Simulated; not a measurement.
**C$_{5}$H$_{7}$AlClFO$_{2}$ (SMILES CC1=CC(C)=[O+][Al-]([F])([Cl])[O]1): density, localisation and related maps**

The calculation's input:

```
crystal:
  periodic: [false, false, false]
  atoms:
    - {symbol: C, position_ang: [1.571671, -2.084424, -0.519630]}
    - {symbol: C, position_ang: [0.901146, -0.841608, -0.050031]}
    - {symbol: C, position_ang: [-0.375940, -0.505124, -0.497107]}
    - {symbol: C, position_ang: [-1.056131, 0.637036, -0.076651]}
    - {symbol: C, position_ang: [-2.426928, 0.935401, -0.573167]}
    - {symbol: O, position_ang: [-0.572286, 1.488725, 0.743711]}
    - {symbol: Al, position_ang: [1.064893, 1.437814, 1.484570]}
    - {symbol: F, position_ang: [0.937085, 1.297830, 3.122169]}
    - {symbol: Cl, position_ang: [2.255498, 3.000781, 0.742753]}
    - {symbol: O, position_ang: [1.574002, -0.132608, 0.772780]}
    - {symbol: H, position_ang: [0.953525, -2.655380, -1.209173]}
    - {symbol: H, position_ang: [1.824802, -2.700367, 0.346806]}
    - {symbol: H, position_ang: [2.513699, -1.816079, -1.004472]}
    - {symbol: H, position_ang: [-0.866988, -1.167679, -1.194272]}
    - {symbol: H, position_ang: [-2.794224, 0.176904, -1.261169]}
    - {symbol: H, position_ang: [-2.419356, 1.909811, -1.068042]}
    - {symbol: H, position_ang: [-3.103568, 1.018368, 0.280923]}
basis:
  gaussian: {orbitals: def2-TZVPP}
hamiltonian: {xc: pbe0, dispersion: d4}
output: {orbitals: {seedname: orbitals}}
```

Command:

```sh
dft run in.yaml --threads 4 --pin off --events-out ev --progress --plain --max-ram 66560MiB --backend cuda --devices 0, --max-vram 37GiB
```

Geometry: PBE0-D4/def2-TZVP.

These are results of RKS PBE0-D4/def2-TZVPP, not measurements.

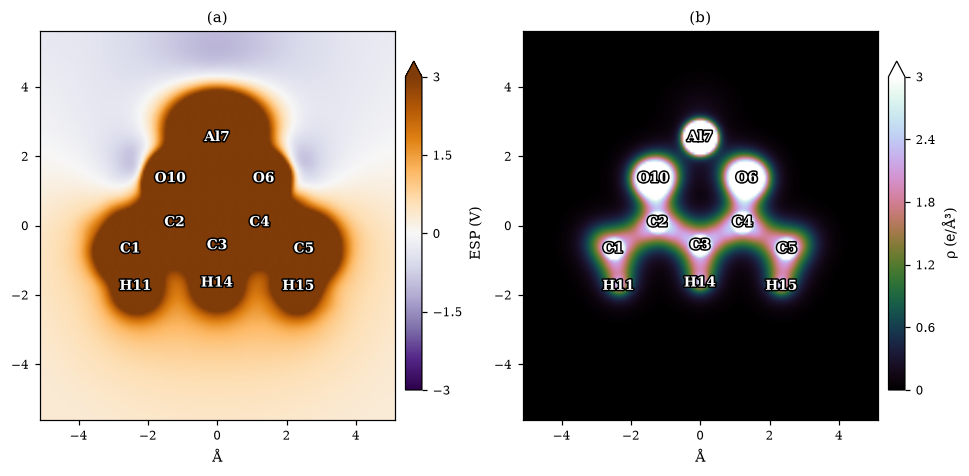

Figure 1. (a) molecular electrostatic potential; (b) total electron density on the plane of atoms C3, C4 and C5.

> Read the bonding off the picture.

- The plane passes through C, O, Al and H nuclei.
- C–O (1.28 Å): ρ is about 2.8 e/Å³ halfway.
- C–C (1.39 Å): the density is about 2.2 e/Å³ at the midpoint.
- Al–O (1.80 Å): ρ is about 0.72 e/Å³ halfway.
- C–H (1.08 Å): the density is about 2 e/Å³ at the midpoint.
- C–C (1.49 Å): ρ is about 1.8 e/Å³ halfway.
- In this plane, outside the dense part of the molecule, the potential is most negative (−1.0 V) near F8, which lies off the plane.

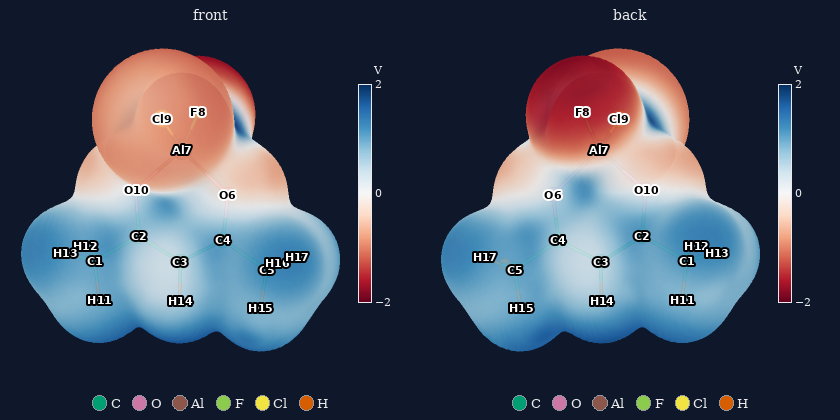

Figure 2. The electrostatic potential painted on the density surface at 0.002 e/bohr³, seen from the front and from behind; the colour scale runs from red (negative) to blue (positive).

> Where is the surface potential most negative and most positive?

The most negative region (about −1.8 V) lies over F8, the most positive (about +1.7 V) over Al7 and H14.

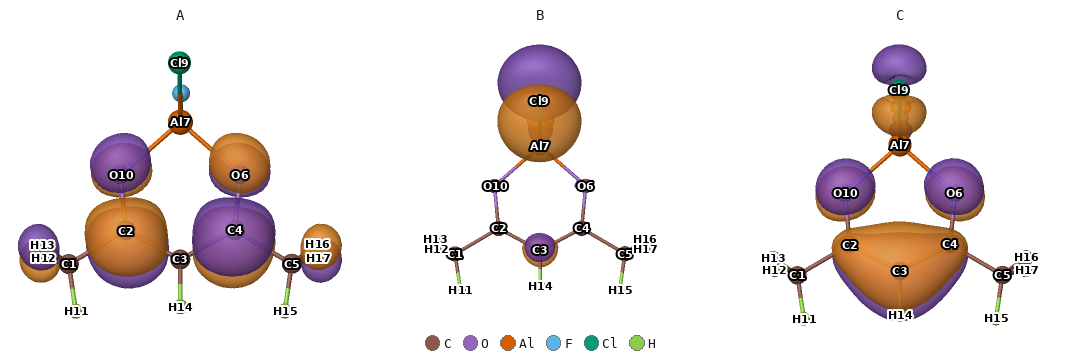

Figure 3. Three frontier orbitals at ±0.1 Å⁻³ᐟ² (orange and purple are the two phases), in no order.

> Which picture is the HOMO−1, the HOMO and the LUMO?

B is the HOMO−1 (−8.61 eV). By Hirshfeld shares it lies mainly on Cl9 (about 85 %); largely a lone pair of Cl9. C is the HOMO (−7.91 eV). Its weight (Hirshfeld) is mainly on C3 (about 35 %), O6 (about 15 %), O10 (about 15 %), C4 (about 10 %), C2 (about 10 %) and Cl9 (about 5 %). A is the LUMO (−2.43 eV). Its weight (Hirshfeld) is mainly on C2 (about 25 %), C4 (about 25 %), O6 (about 10 %), O10 (about 10 %) and C3 (about 10 %).

> What is the HOMO–LUMO gap?

5.48 eV between the orbital energies.

Cost: the PBE0-D4/def2-TZVPP single point behind this (17 atoms in its input) took 14 s of wall time on one NVIDIA H100 GPU, with 4 threads of AMD EPYC 7R13. The host and GPU were shared, and the program was a development build.
